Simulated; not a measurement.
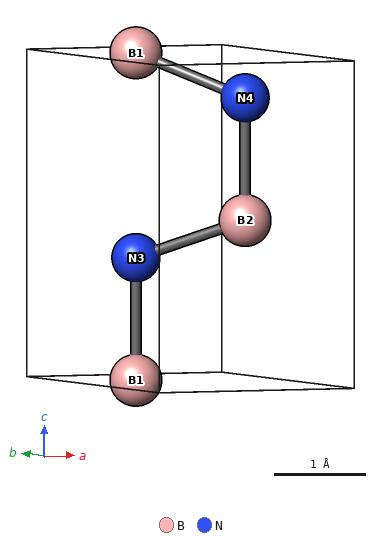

*The input geometry (ball-and-stick view of the cell of the calculation, seen at an oblique angle; atoms are numbered from 1 in the order of the input).*

Near neighbours in the crystal (not all of them lie inside the picture): B has 4 N at 1.35 to 1.36 Å; N has 4 B at 1.35 to 1.36 Å.

Geometry relaxation of BN

BN (4 atoms in the cell), set up with DFT, PBE, plane waves, norm-conserving potentials, spin-orbit coupling.

### Input file
```yaml
crystal:
  lattice:
    - [2.2014600791, 0.0, 0.0]
    - [-1.1007300395, 1.9065203539, 0.0]
    - [0.0, 0.0, 3.6406816605]
  atoms:
    - { symbol: B, position: [0.3333333333, 0.6666666667, 0.0006889995] }
    - { symbol: B, position: [0.6666666667, 0.3333333333, 0.5006889995] }
    - { symbol: "N", position: [0.3333333333, 0.6666666667, 0.3753110005] }
    - { symbol: "N", position: [0.6666666667, 0.3333333333, 0.8753110005] }
kpoints:
  mp_grid: { grid: [12, 12, 6] }
scf:
  occupations: { method: fermi_dirac, width: 0.05 }
  max_iter: 50
hamiltonian:
  xc: pbe
  pseudopotentials: { kind: nc }
output:
  forces: true
  stress: true
relax:
  f_tol: 0.005
  max_steps: 30
  cell: { stress_tol: 0.29, fix: [volume] }
magnetization:
  spin_polarized: true
  spin_orbit: true
```

Hardware: 1 thread of Intel Xeon (Granite Rapids), 64 GiB of memory available, shared host.

Command:
```bash
dft run input.yaml --threads 1 --pin off --max-ram 3072MiB --backend cpu --events-out ev --progress --plain --runs-dir out
```

### What the program printed
```
Error: 2 input errors — fix all and re-run
  1. inconsistent input (magnetization.spin_orbit, magnetization.noncollinear): true requires noncollinear: true — spin–orbit coupling acts on 2-spinor wavefunctions; set both flags
  2. inconsistent input (magnetization.spin_orbit, hamiltonian.pseudopotentials.kind): true requires a fully-relativistic hamiltonian.pseudopotentials.kind (nc_fr or paw_fr), or kind: all_electron without datasets and paw, which then solves Dirac's equation on LAPW. paw_fr resolves this project's PAW files (source: dft) by j as it reads them
```

### Outcome

```tsv
quantity	value
outcome	refused by the program
space group (tolerance 0.01 Å)	P6₃mc (186)
```

### Diagnosis

This input holds a deliberate fault: spin-orbit coupling on scalar files (`magnetization` and `hamiltonian.pseudopotentials`). The program refused the input: “2 input errors — fix all and re-run 1. inconsistent input (magnetization.spin_orbit, magnetization.noncollinear): true requires noncollinear: true — spin–orbit coupling acts on 2-spinor wavefunctions; set both flags 2 …”

The run behind this (4 atoms in its input) lasted 0.02 s of wall time on one thread of Intel Xeon 6975P-C (Granite Rapids). The machine was shared, so the time is rough. The program was a development build.
